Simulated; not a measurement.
# Phonon dispersion of Rb₃Sb

Rb₃Sb in the cubic space group Pm3̄m, with a = 7.110 Å. The plot shows phonons computed with PBEsol from force constants that density-functional perturbation theory gave on 2 × 2 × 2 wavevectors (a plane-wave cutoff of 420 eV and 6 × 6 × 6 k-points), at the computed lattice constants.

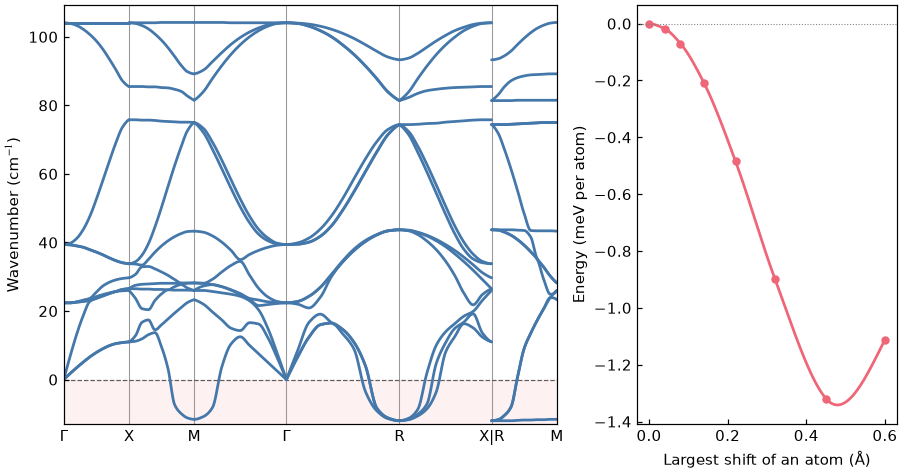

What lies below zero in the plot are imaginary frequencies. Three branches dip below zero; the softest mode has 12.0i cm⁻¹, at R. A static lattice of this kind isn't a minimum of the energy with PBEsol: displacing the atoms along the softest mode lowers it. In it Rb has 100 % of the kinetic energy. The right-hand panel shows the energy as the atoms are moved along this pattern in the fixed cell: it falls to −1.3 meV per atom at a shift of about 0.45 Å and then rises again, one side of a double well. Interpolated over the whole Brillouin zone, roughly 4 % of the modes are imaginary. So small an imaginary frequency can change sign with the volume or the settings. Whether the structure survives at higher temperature isn't settled by this: that takes anharmonic calculations.

The structure was drawn up for calculations; no measured crystal of this kind stands behind it.

Cost of the run (DFPT phonons, PBEsol, Rb3Sb, 4 atoms, k-mesh 6×6×6, cutoff 420 eV, q-mesh 2×2×2): 5.2 min of wall time on 4 threads of Arm Neoverse V1, shared host.
